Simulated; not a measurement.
GeH$_{4}$BrClO$_{3}$: geometry relaxation

GeH$_{4}$BrClO$_{3}$, computed with RKS PBE/def2-SVP.

The input holds or restrains some coordinates. It belongs to a series of runs on one base structure; here: pulled along the bonds that form and break, towards end A. Figures and captions count atoms from 1; the log counts them from 0 in places.

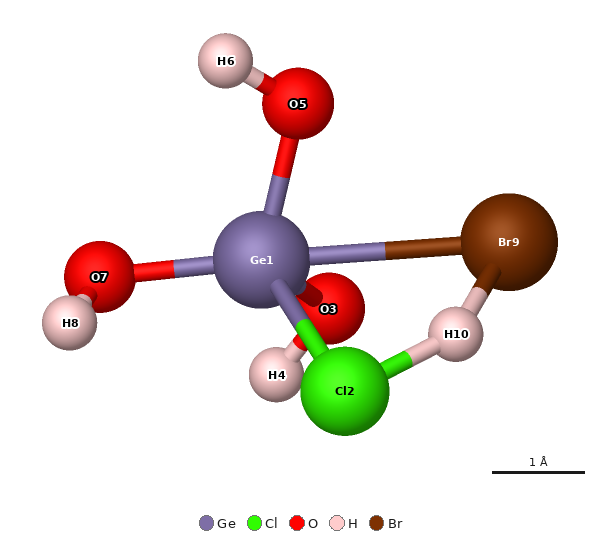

Figure 1. The starting structure (ball-and-stick view, seen at a tilt; atoms are numbered from 1 in the order of the input). Sticks mark near contacts. Bond lengths as drawn: Br–Ge 2.70 Å, Br–H 1.70 Å, Cl–Ge 2.57 Å, Cl–H 1.52 Å, Ge–O 1.77 Å and H–O 1.01 Å.

## Key numbers

```tsv
quantity	value
outcome	converged under the restraints of the input
total energy	−145241.5863 eV
mean-field energy	−145241.5863 eV
largest force (length of the vector) at the end, held atoms and coordinates included	1.304 eV/Å
hardware	4 threads of Arm Neoverse V2, 24 GiB of memory available, shared host
wall time	17 s (CPU time 63 s)
peak memory	0.23 GiB
```

## The input
```yaml
crystal:
  periodic: [false, false, false]
  atoms:
    - { symbol: Ge, position_ang: [0.0, 0.0, 0.0] }
    - { symbol: Cl, position_ang: [0.0, 0.0, 2.57] }
    - { symbol: O, position_ang: [1.6691, 0.0, -0.5894] }
    - { symbol: H, position_ang: [1.9855, -0.9521, -0.7061] }
    - { symbol: O, position_ang: [-0.8337, 1.4443, -0.5894] }
    - { symbol: H, position_ang: [-1.7915, 1.2136, -0.8118] }
    - { symbol: O, position_ang: [-0.8337, -1.4443, -0.5894] }
    - { symbol: H, position_ang: [-1.2883, -1.91, 0.183] }
    - { symbol: Br, position_ang: [1.416, 2.1354, 0.8514] }
    - { symbol: H, position_ang: [0.8044, 1.2131, 2.1355] }
basis:
  gaussian: { orbitals: def2-SVP }
hamiltonian:
  xc: pbe
relax:
  f_tol: 0.15
  max_steps: 25
  restrain:
    - { distance: [0, 8], at: 3.6, k: 30.0 }
    - { distance: [9, 1], at: 2.57, k: 30.0 }
    - { distance: [0, 1], at: 2.22, k: 30.0 }
    - { distance: [9, 8], at: 1.55, k: 30.0 }
```

Launched with:
```bash
dft run input.yaml --threads 4 --pin off --max-ram 5120MiB --backend cpu --events-out ev --progress --plain --runs-dir out
```

## What the program printed
```
The last accepted step is kept in [file] (removed where the run ends without a failure and the disk answers)
Engine: dft, aarch64-unknown-linux-gnu
Functional definition: PBE
  parameter kappa = 0.804
  parameter beta = 0.06672455060314922
  exchange = pbe_x(kappa = kappa, mu = beta*pi^2/3)
  correlation = pbe_c(beta = beta)
1552 factors; their error is unknown
mean field evaluation 1: about -145224.6258 eV, gradient 9.3e1 eV
mean field evaluation 2: about -145130.7005 eV, gradient 2.2e2 eV
mean field evaluation 4: about -145238.4108 eV, gradient 2.9e1 eV
mean field evaluation 8: about -145239.9375 eV, gradient 1.6e-1 eV
mean field evaluation 16: about -145239.8258 eV, gradient 9.5e-4 eV
mean field -145239.82576732 eV, -5337.4651498593 hartree, gradient 5.1e-5 eV, S^2 0.000000; 0 other end points of the search recorded, 0 dependent functions left out
the calculation of the forces begins
reference -145239.82580295 eV, -5337.4651511685 hartree; 56, 56 occupied and 88, 88 virtual orbitals, 1552 factors
relax step   1: F+E_penalty+E_count = -145239.82576732 eV  Δ(F+E_penalty+E_count) = +0.000e0 eV  max|allowed force component| = 2.992e0 eV/Å  E_restraint = 30.87223851 eV  max|allowed force component, restraints' pulls added| = 2.855e1 eV/Å  Δτ_max = 0.0000 Å  (31 SCF iters, accepted)
  distance Ge 0 - Br 8 = 2.7000 Å
  distance H 9 - Cl 1 = 1.5190 Å
  distance Ge 0 - Cl 1 = 2.5700 Å
  distance H 9 - Br 8 = 1.6952 Å
these checks for a lower state are left out or cut short: starts, cluster_reference, orbital_swaps, neighbouring_geometries, increment
1552 factors; their error is unknown
mean field -145240.43109037 eV, -5337.4873950710 hartree, gradient 1.9e-5 eV, S^2 0.000000; 0 other end points of the search recorded, 0 dependent functions left out
the calculation of the forces begins
reference -145240.43112569 eV, -5337.4873963691 hartree; 56, 56 occupied and 88, 88 virtual orbitals, 1552 factors
relax step   2: F+E_penalty+E_count = -145240.43109037 eV  Δ(F+E_penalty+E_count) = -6.053e-1 eV  max|allowed force component| = 3.300e0 eV/Å  E_restraint = 15.02037556 eV  max|allowed force component, restraints' pulls added| = 1.976e1 eV/Å  Δτ_max = 0.1949 Å  (35 SCF iters, accepted)
  distance Ge 0 - Br 8 = 2.9821 Å
  distance H 9 - Cl 1 = 1.8389 Å
  distance Ge 0 - Cl 1 = 2.5059 Å
  distance H 9 - Br 8 = 1.6074 Å
these checks for a lower state are left out or cut short: starts, cluster_reference, orbital_swaps, neighbouring_geometries, increment
1552 factors; their error is unknown
mean field evaluation 32: about -145240.8329 eV, gradient 6.7e-3 eV
mean field -145240.71557471 eV, -5337.4978496776 hartree, gradient 8.5e-5 eV, S^2 0.000000; 0 other end points of the search recorded, 0 dependent functions left out
the calculation of the forces begins
reference -145240.71561017 eV, -5337.4978509808 hartree; 56, 56 occupied and 88, 88 virtual orbitals, 1552 factors
relax step   3: F+E_penalty+E_count = -145240.71557471 eV  Δ(F+E_penalty+E_count) = -2.845e-1 eV  max|allowed force component| = 4.855e0 eV/Å  E_restraint = 4.81763813 eV  max|allowed force component, restraints' pulls added| = 9.688e0 eV/Å  Δτ_max = 0.1948 Å  (33 SCF iters, accepted)
  distance Ge 0 - Br 8 = 3.2227 Å
  distance H 9 - Cl 1 = 2.1883 Å
  distance Ge 0 - Cl 1 = 2.3987 Å
  distance H 9 - Br 8 = 1.5153 Å
these checks for a lower state are left out or cut short: starts, cluster_reference, orbital_swaps, neighbouring_geometries, increment
1552 factors; their error is unknown
mean field -145241.11670858 eV, -5337.5125910754 hartree, gradient 2.4e-5 eV, S^2 0.000000; 0 other end points of the search recorded, 0 dependent functions left out
the calculation of the forces begins
reference -145241.11674442 eV, -5337.5125923926 hartree; 56, 56 occupied and 88, 88 virtual orbitals, 1552 factors
relax step   4: F+E_penalty+E_count = -145241.11670858 eV  Δ(F+E_penalty+E_count) = -4.011e-1 eV  max|allowed force component| = 4.029e0 eV/Å  E_restraint = 0.47936545 eV  max|allowed force component, restraints' pulls added| = 4.091e0 eV/Å  Δτ_max = 0.1947 Å  (30 SCF iters, accepted)
  distance Ge 0 - Br 8 = 3.4612 Å
  distance H 9 - Cl 1 = 2.4831 Å
  distance Ge 0 - Cl 1 = 2.2650 Å
  distance H 9 - Br 8 = 1.4943 Å
these checks for a lower state are left out or cut short: starts, cluster_reference, orbital_swaps, neighbouring_geometries, increment
1552 factors; their error is unknown
mean field -145241.53491308 eV, -5337.5279598073 hartree, gradient 8.5e-6 eV, S^2 0.000000; 0 other end points of the search recorded, 0 dependent functions left out
the calculation of the forces begins
reference -145241.53494886 eV, -5337.5279611222 hartree; 56, 56 occupied and 88, 88 virtual orbitals, 1552 factors
relax step   5: F+E_penalty+E_count = -145241.53491308 eV  Δ(F+E_penalty+E_count) = -4.182e-1 eV  max|allowed force component| = 1.171e0 eV/Å  E_restraint = 0.05847175 eV  max|allowed force component, restraints' pulls added| = 1.615e0 eV/Å  Δτ_max = 0.1920 Å  (31 SCF iters, accepted)
  distance Ge 0 - Br 8 = 3.6168 Å
  distance H 9 - Cl 1 = 2.5993 Å
  distance Ge 0 - Cl 1 = 2.2054 Å
  distance H 9 - Br 8 = 1.4995 Å
these checks for a lower state are left out or cut short: starts, cluster_reference, orbital_swaps, neighbouring_geometries, increment
1552 factors; their error is unknown
mean field -145241.57278892 eV, -5337.5293517187 hartree, gradient 2.0e-5 eV, S^2 0.000000; 0 other end points of the search recorded, 0 dependent functions left out
the calculation of the forces begins
reference -145241.57282464 eV, -5337.5293530315 hartree; 56, 56 occupied and 88, 88 virtual orbitals, 1552 factors
relax step   6: F+E_penalty+E_count = -145241.57278892 eV  Δ(F+E_penalty+E_count) = -3.788e-2 eV  max|allowed force component| = 9.977e-1 eV/Å  E_restraint = 0.02988130 eV  max|allowed force component, restraints' pulls added| = 1.659e-1 eV/Å  Δτ_max = 0.2000 Å  (35 SCF iters, accepted)
  distance Ge 0 - Br 8 = 3.6059 Å
  distance H 9 - Cl 1 = 2.5690 Å
  distance Ge 0 - Cl 1 = 2.2160 Å
  distance H 9 - Br 8 = 1.5059 Å
these checks for a lower state are left out or cut short: starts, cluster_reference, orbital_swaps, neighbouring_geometries, increment
1552 factors; their error is unknown
mean field evaluation 64: about -145241.5812 eV, gradient 1.0e-5 eV
mean field -145241.58121711 eV, -5337.5296614492 hartree, gradient 1.0e-5 eV, S^2 0.000000; 0 other end points of the search recorded, 0 dependent functions left out
the calculation of the forces begins
reference -145241.58125306 eV, -5337.5296627702 hartree; 56, 56 occupied and 88, 88 virtual orbitals, 1552 factors
relax step   7: F+E_penalty+E_count = -145241.58121711 eV  Δ(F+E_penalty+E_count) = -8.428e-3 eV  max|allowed force component| = 1.100e0 eV/Å  E_restraint = 0.02957835 eV  max|allowed force component, restraints' pulls added| = 1.891e-1 eV/Å  Δτ_max = 0.1836 Å  (31 SCF iters, accepted)
  distance Ge 0 - Br 8 = 3.6088 Å
  distance H 9 - Cl 1 = 2.5680 Å
  distance Ge 0 - Cl 1 = 2.2165 Å
  distance H 9 - Br 8 = 1.5066 Å
these checks for a lower state are left out or cut short: starts, cluster_reference, orbital_swaps, neighbouring_geometries, increment
1552 factors; their error is unknown
mean field -145241.58627195 eV, -5337.5298472111 hartree, gradient 9.1e-6 eV, S^2 0.000000; 0 other end points of the search recorded, 0 dependent functions left out
the calculation of the forces begins
reference -145241.58630785 eV, -5337.5298485304 hartree; 56, 56 occupied and 88, 88 virtual orbitals, 1552 factors
relax step   8: F+E_penalty+E_count = -145241.58627195 eV  Δ(F+E_penalty+E_count) = -5.055e-3 eV  max|allowed force component| = 1.028e0 eV/Å  E_restraint = 0.03114160 eV  max|allowed force component, restraints' pulls added| = 1.466e-1 eV/Å  Δτ_max = 0.1360 Å  (30 SCF iters, accepted)
```

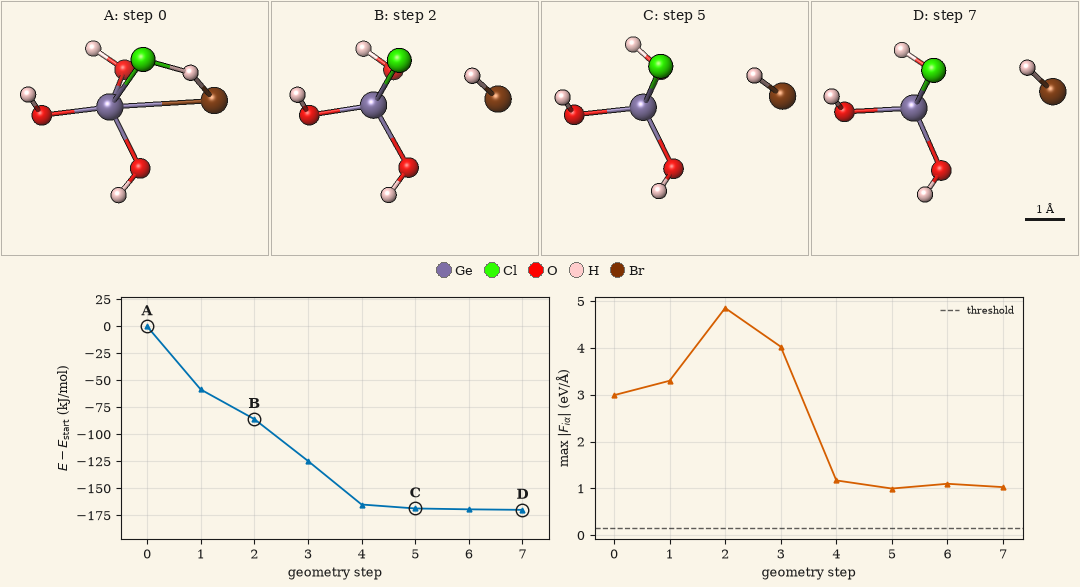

Figure 2. Frames of the restrained relaxation (ball-and-stick view, seen at a tilt) above the curves, on which the letters mark them (the first geometry is step 0 here and step 1 in the log).

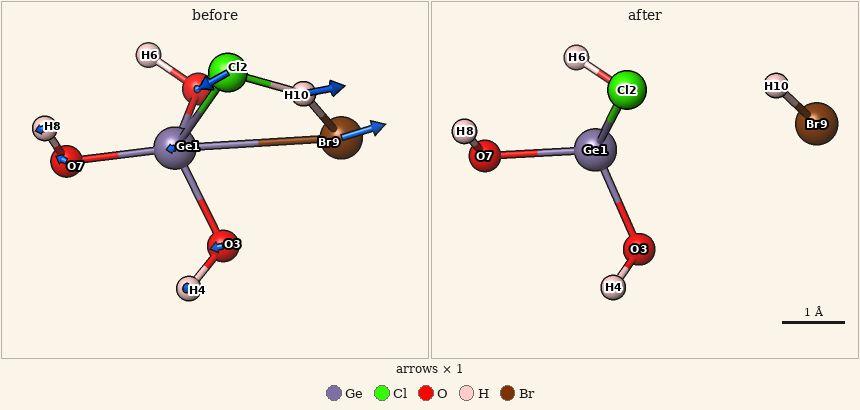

Figure 3. Before (left) and after (right) the restrained relaxation, at one scale (ball-and-stick view, seen at a tilt). The blue arrows give the displacements, at true length. The largest move after the best rigid fit is that of Br9, 0.77 Å. By element the largest moves are Br 0.77 Å, H 0.72 Å, Cl 0.59 Å, O 0.23 Å, Ge 0.16 Å. Among the contacts that change: Cl2–H10 1.519 → 2.569 Å, Ge1–Br9 2.700 → 3.608 Å, Ge1–Cl2 2.570 → 2.215 Å, Br9–H10 1.695 → 1.505 Å. Bonds break: Cl2–H10 (1.52 → 2.57 Å), Ge1–Br9 (2.70 → 3.61 Å). Among the angles that change: Cl2–Ge1–O7 109.5° → 103.5°, Cl2–Ge1–O3 109.4° → 113.1°. Over 7 geometry steps the energy falls by 169.9 kJ/mol. Largest force component: 3 eV/Å at the start, 1 eV/Å at the end. (Atoms are counted from 1 in the order of the input.)

```
  distance Ge 0 - Br 8 = 3.6075 Å
  distance H 9 - Cl 1 = 2.5688 Å
  distance Ge 0 - Cl 1 = 2.2149 Å
  distance H 9 - Br 8 = 1.5054 Å
1552 factors; their error is unknown
mean field -145241.58627195 eV, -5337.5298472111 hartree, gradient 9.0e-6 eV, S^2 0.000000; 1 other end points of the search recorded, 0 dependent functions left out
the calculation of the forces begins
reference -145241.58630785 eV, -5337.5298485304 hartree; 56, 56 occupied and 88, 88 virtual orbitals, 1552 factors
Total energy: -145241.58630785 eV, -5337.5298485304 hartree
Atom 0 at    -0.062724    -0.147817    -0.028367 Å, force    -0.258449    -0.230536    -0.010858 eV/Å
Atom 1 at    -0.088547    -0.396642     2.172323 Å, force     0.058986     0.070495    -0.136220 eV/Å
Atom 2 at     1.563979    -0.197779    -0.713052 Å, force     0.050365     0.013490     0.022247 eV/Å
Atom 3 at     1.931380    -1.099777    -0.628514 Å, force    -0.025708     0.033807     0.009636 eV/Å
Atom 4 at    -0.843509     1.347941    -0.553227 Å, force     0.023119     0.058595     0.010922 eV/Å
Atom 5 at    -1.771226     1.142085    -0.786703 Å, force     0.047897    -0.042999     0.011885 eV/Å
Atom 6 at    -1.037320    -1.529264    -0.615080 Å, force     0.018744    -0.023885     0.016983 eV/Å
Atom 7 at    -1.360495    -2.051196     0.144648 Å, force    -0.003918     0.005903     0.006682 eV/Å
Atom 8 at     1.699790     2.751819     1.196290 Å, force    -0.420866    -0.605510     1.027907 eV/Å
Atom 9 at     1.096472     1.880631     2.265484 Å, force     0.509830     0.720639    -0.959185 eV/Å
Dipole moment:    -0.307839    -0.570736     0.126517 e Å
```

## Trajectory as extended XYZ (Å, eV, eV/Å), 8 frames, from step=1 to step=8
```
10
Properties=species:S:1:pos:R:3:forces:R:3 step=1 energy=-145239.82577
Ge    0.0000    0.0000    0.0000    1.0374   1.7183   0.4675
Cl    0.0000    0.0000    2.5700   -0.9634  -1.4772  -0.1608
O     1.6691    0.0000   -0.5894    0.6432  -2.9923  -0.7748
H     1.9855   -0.9521   -0.7061   -0.3017   0.9662  -0.1877
O    -0.8337    1.4443   -0.5894   -2.3545  -0.5848  -0.5414
H    -1.7915    1.2136   -0.8118    1.0613   0.2651   0.0597
O    -0.8337   -1.4443   -0.5894   -0.8852  -1.0796   1.5243
H    -1.2883   -1.9100    0.1830    0.5360   0.4764  -1.1289
Br    1.4160    2.1354    0.8514    0.5711   1.7064   1.5236
H     0.8044    1.2131    2.1355    0.6558   1.0013  -0.7816
10
Properties=species:S:1:pos:R:3:forces:R:3 step=2 energy=-145240.43109
Ge   -0.0557   -0.0835    0.0246    2.1671   3.3001   0.7440
Cl   -0.0901   -0.1362    2.5297   -0.3694  -0.5667  -1.3440
O     1.6523   -0.0219   -0.5866   -0.6108  -1.5855   0.0112
H     1.9858   -0.9510   -0.7094   -0.2395   0.4661  -0.0342
O    -0.8426    1.4238   -0.5855   -0.9049  -0.9943   0.0854
H    -1.7892    1.2154   -0.8135    0.5915   0.0929   0.0899
O    -0.8500   -1.4705   -0.5898   -1.2817  -1.9422   0.4161
H    -1.2895   -1.9129    0.1791    0.0649  -0.0989  -0.5792
Br    1.5119    2.2872    0.9273   -0.1021   0.2918   1.7081
H     0.8948    1.3496    2.0779    0.6848   1.0367  -1.0973
10
Properties=species:S:1:pos:R:3:forces:R:3 step=3 energy=-145240.71558
Ge   -0.1065   -0.1610    0.0614    3.1487   4.8550   0.7206
Cl   -0.1867   -0.2819    2.4556   -0.1378  -0.2016  -1.5870
O     1.6319   -0.0322   -0.5784   -1.3753  -0.9864   0.4913
H     1.9819   -0.9459   -0.7073   -0.1682   0.2039   0.0332
O    -0.8418    1.4047   -0.5777   -0.1687  -1.4011   0.5169
H    -1.7828    1.2154   -0.8109    0.3083   0.0262   0.0813
O    -0.8695   -1.5020   -0.5924   -1.5716  -2.6322  -0.6700
H    -1.2944   -1.9220    0.1762   -0.3946  -0.6581  -0.0533
Br    1.5952    2.4155    0.9842   -0.1566   0.0145   1.2649
H     1.0007    1.5094    2.0432    0.5158   0.7800  -0.7980
10
Properties=species:S:1:pos:R:3:forces:R:3 step=4 energy=-145241.11671
Ge   -0.1331   -0.2039    0.0776    2.6447   4.0290  -0.2509
Cl   -0.2665   -0.4015    2.3300    0.0005   0.0135  -0.8419
O     1.5990   -0.0471   -0.5623   -1.3710  -0.6178   0.6049
H     1.9713   -0.9455   -0.7010   -0.1414   0.0784   0.0762
O    -0.8398    1.3746   -0.5597    0.1002  -1.2912   0.6095
H    -1.7769    1.2091   -0.8050    0.1531  -0.0243   0.0781
O    -0.9031   -1.5563   -0.6006   -1.0726  -1.8230  -0.7032
H    -1.3163   -1.9574    0.1787   -0.5033  -0.7764   0.1354
Br    1.6959    2.5725    1.0397   -0.2626  -0.2763   1.0129
H     1.0973    1.6554    2.0563    0.4523   0.6882  -0.7209
10
Properties=species:S:1:pos:R:3:forces:R:3 step=5 energy=-145241.53491
Ge   -0.1013   -0.1685   -0.0357    0.7090   1.1712  -0.3282
Cl   -0.2624   -0.3995    2.1516    0.0894   0.1038   0.0504
O     1.6013   -0.1083   -0.6154   -0.6714  -0.2687   0.1890
H     1.9502   -1.0244   -0.6734   -0.1141   0.1552   0.0367
O    -0.8754    1.3613   -0.5846    0.1830  -0.6640   0.1609
H    -1.8195    1.1747   -0.7726    0.1179  -0.0111   0.0322
O    -0.9488   -1.6082   -0.5941   -0.3097  -0.4502  -0.1609
H    -1.3288   -1.9979    0.2192   -0.0807  -0.1945  -0.0986
Br    1.7504    2.6963    1.1664   -0.3839  -0.5682   0.9695
H     1.1620    1.7745    2.1923    0.4604   0.7265  -0.8509
10
Properties=species:S:1:pos:R:3:forces:R:3 step=6 energy=-145241.57279
Ge   -0.0930   -0.1351   -0.0533   -0.1353  -0.1308  -0.0700
Cl   -0.2345   -0.3839    2.1441    0.1044   0.1005  -0.0696
O     1.5732   -0.1399   -0.6465   -0.0328  -0.1390   0.0942
H     1.9543   -1.0273   -0.4734   -0.0322   0.1659  -0.0765
O    -0.8864    1.3506   -0.5964    0.0209  -0.0822   0.0140
H    -1.8485    1.1756   -0.6484    0.0774   0.0201  -0.0320
O    -0.9672   -1.5729   -0.6567   -0.0047   0.0312   0.0057
H    -1.3146   -2.0475    0.1220   -0.0715  -0.1108   0.0156
Br    1.7587    2.7238    1.1301   -0.3967  -0.6685   0.9977
H     1.1859    1.7566    2.1324    0.4704   0.8136  -0.8792
10
Properties=species:S:1:pos:R:3:forces:R:3 step=7 energy=-145241.58122
Ge   -0.1043   -0.1420   -0.0486   -0.0149  -0.0925   0.2036
Cl   -0.1256   -0.3461    2.1584   -0.0186   0.0127  -0.1386
O     1.5492   -0.1445   -0.6709   -0.0527  -0.0280  -0.0451
H     1.9218   -1.0403   -0.5629    0.0602  -0.0326  -0.0140
O    -0.8812    1.3482   -0.5963   -0.0530  -0.0800  -0.0090
H    -1.8131    1.1328   -0.8018    0.0034   0.0350  -0.0167
O    -1.0164   -1.5650   -0.6233   -0.0326  -0.0144  -0.1042
H    -1.3510   -2.0941    0.1255    0.0168   0.0370   0.0614
Br    1.7267    2.7150    1.1795   -0.3315  -0.5828   1.0996
H     1.2217    1.8359    2.2941    0.4229   0.7456  -1.0369
10
Properties=species:S:1:pos:R:3:forces:R:3 step=8 energy=-145241.58627
Ge   -0.0627   -0.1478   -0.0284   -0.2584  -0.2305  -0.0109
Cl   -0.0885   -0.3966    2.1723    0.0590   0.0705  -0.1362
O     1.5640   -0.1978   -0.7131    0.0504   0.0135   0.0222
H     1.9314   -1.0998   -0.6285   -0.0257   0.0338   0.0096
O    -0.8435    1.3479   -0.5532    0.0231   0.0586   0.0109
H    -1.7712    1.1421   -0.7867    0.0479  -0.0430   0.0119
O    -1.0373   -1.5293   -0.6151    0.0187  -0.0239   0.0170
H    -1.3605   -2.0512    0.1446   -0.0039   0.0059   0.0067
Br    1.6998    2.7518    1.1963   -0.4209  -0.6055   1.0279
H     1.0965    1.8806    2.2655    0.5098   0.7206  -0.9592
```
